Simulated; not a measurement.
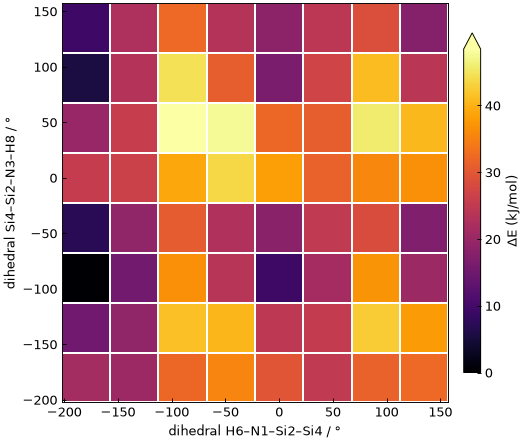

Energy landscape of ClH₇N₂Si₂, SMILES N[Si](N)([SiH3])Cl. Coordinates scanned: (1) dihedral H6–N1–Si2–Si4; (2) dihedral Si4–Si2–N3–H8. Nothing is relaxed (all other coordinates rigid). The grid has 8 × 8 points. Points are written as (first, second). Energies are in kJ/mol, from the lowest grid point. All numbers below come from an electronic-structure code, RKS r2SCAN-D4/def2-SVP.

Drawn: one coloured cell a grid point, one colour for all values above the top of the scale. 

### Where are the lowest and the highest points?

The lowest grid point is at (−180°, −90°). Some other grid points that lie below all their computed neighbours, which need not make them true minima: (−180°, 90°) (5.5 kJ/mol higher); (0°, −90°) (9.1 kJ/mol higher); (0°, 90°) (16.4 kJ/mol higher). The highest grid point, (−90°, 45°), lies 48.4 kJ/mol above the lowest.

The input of one point:

```yaml
crystal:
  periodic: [false, false, false]
  atoms:
    - { symbol: "N", position_ang: [-0.803104, 1.599084, -0.294323] }
    - { symbol: Si, position_ang: [-0.416612, 0.051644, 0.337134] }
    - { symbol: "N", position_ang: [0.333102, 0.321661, 1.863034] }
    - { symbol: Si, position_ang: [0.728135, -1.145913, -1.322086] }
    - { symbol: Cl, position_ang: [-2.04746, -1.196804, 0.815519] }
    - { symbol: H, position_ang: [-1.305866, 2.260935, 0.292728] }
    - { symbol: H, position_ang: [-1.053531, 1.710743, -1.272104] }
    - { symbol: H, position_ang: [0.206034, -0.350555, 2.612767] }
    - { symbol: H, position_ang: [1.249871, 0.757569, 1.902019] }
    - { symbol: H, position_ang: [2.033972, -0.498809, -1.66893] }
    - { symbol: H, position_ang: [-0.088346, -1.239417, -2.574104] }
    - { symbol: H, position_ang: [1.007257, -2.532228, -0.836631] }
basis:
  gaussian: { orbitals: def2-SVP }
hamiltonian:
  xc: r2scan
  dispersion: d4
output:
  forces: true
```

Each point was launched as `dft run input.yaml --threads 1 --pin off --max-ram 2560MiB --backend cpu --events-out ev --progress --plain --runs-dir out`. Time for the 64 points that were run: 13 min on 1 thread of Arm Neoverse V1, on a shared host.
